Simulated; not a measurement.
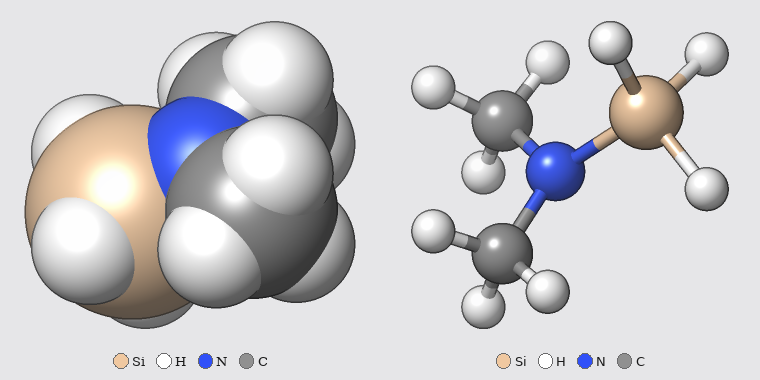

Two views of one molecule.

What is the molecular formula?

Answer. C₂H₉NSi, 13 atoms: 2 carbon, 9 hydrogen, 1 nitrogen and 1 silicon.

Which point group does it belong to?

Answer. Cs.

How many sets of symmetry-equivalent atoms are there?

Answer. 8: 1 Si, 1 H, 2 H, 1 N, 2 C, 2 H, 2 H, 2 H.

How many bonds of each kind are drawn?

Answer. 6 C–H, 3 Si–H, 2 C–N, 1 N–Si. Sticks follow a distance rule.

More results for the same structure follow; atom numbers are the same in all pictures, views and colours differ. Computed geometry: PBE0-D4/def2-TZVP optimisation.

## Geometry

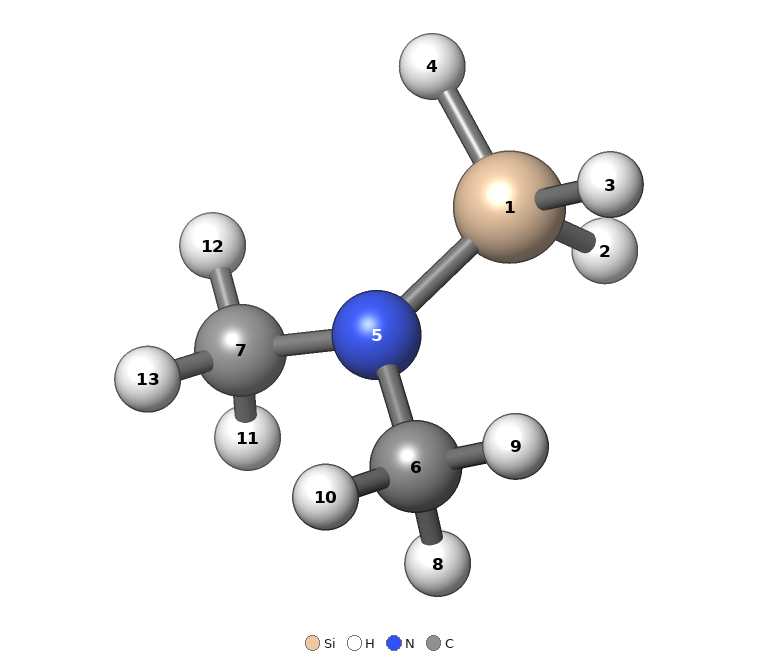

Atoms carry their numbers in the input.

What is the geometry at C6?

Answer. C6 has 4 neighbours (N5 at 1.44, H8 at 1.10, H9 at 1.09, H10 at 1.10 Å); the arrangement is tetrahedral.

What is the geometry at Si1?

Answer. Si1 has 4 neighbours (H2 at 1.50, H3 at 1.49, H4 at 1.49, N5 at 1.72 Å); the arrangement is tetrahedral.

## Charges

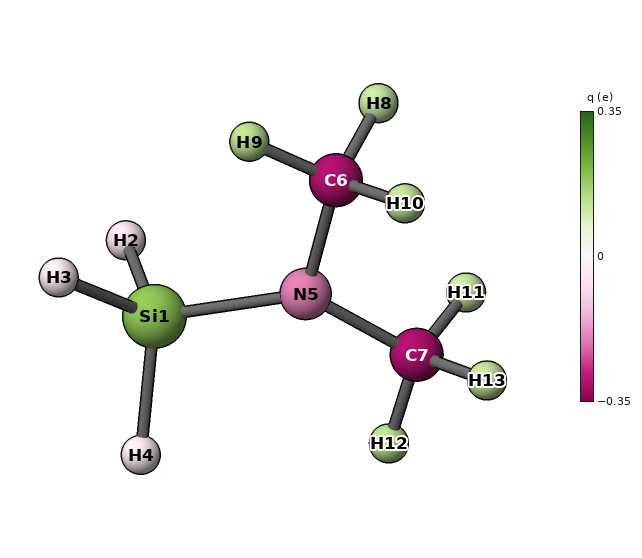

Atoms are coloured by their Mulliken charges. Method: RKS PBE0-D4/def2-TZVP.

Which atom carries the highest charge (most positive or least negative)?

Answer. Si1 (0.19 e).

And the lowest?

Answer. C6, C7 (−0.30 e).

List the Mulliken charges.

| atom | value (e) |
| --- | --- |
| Si1 | 0.19 |
| H2 | −0.05 |
| H3 | −0.03 |
| H4 | −0.03 |
| N5 | −0.20 |
| C6 | −0.30 |
| C7 | −0.30 |
| H8 | 0.11 |
| H9 | 0.13 |
| H10 | 0.12 |
| H11 | 0.11 |
| H12 | 0.13 |
| H13 | 0.12 |

## Electronic properties

Level of theory: RKS BLYP-D4/def2-TZVPP.

Estimate the dispersion correction.

Answer. −53.7 kJ/mol.

## Vibrations

Harmonic vibrations computed with RKS PBE0-D4/def2-TZVP at a stationary point of the same level.

List the wavenumbers.

Answer. 33 modes: 123, 137, 221, 244, 267, 359, 680, 692, 715, 915, 970, 972, 1035, 1093, 1121, 1169, 1242, 1326, 1441, 1468, 1471, 1480, 1500, 1521, 2158, 2219, 2226, 2976, 2980, 3033, 3040, 3111, 3113 cm⁻¹.

## Dipole moment

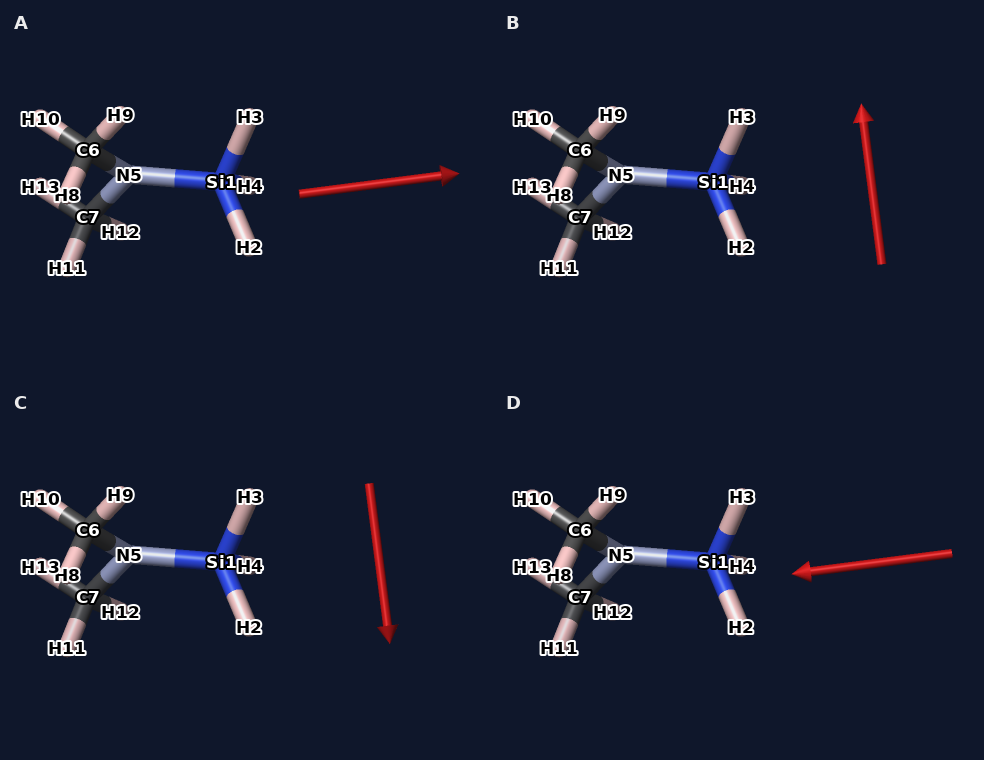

The same molecule four times, each with an arrow. Level of theory: RKS PBE0-D4/def2-TZVP.

Which arrow points along the dipole moment, from the negative to the positive end?

Answer. D. The dipole moment is 1.02 D; it points from the side of H3, H4 to the side of H10, H13 (the outermost atoms at the two ends).

Mulliken values depend strongly on the basis set and can even reverse the polarity of a bond.

Wall-clock times with 13 atoms in the input: BLYP-D4/def2-TZVPP, 1.1 s; PBE0-D4/def2-TZVP relaxation, 13 s; PBE0-D4/def2-TZVP vibrational analysis, 82 s. They ran on 8 threads of Arm Neoverse V1. Launch command: `dft run in.yaml --threads 8 --pin off --events-out ev --progress --plain --max-ram 19148MiB`. Each time covers all that its run computed. The hosts were shared with other jobs. The program was a development build.
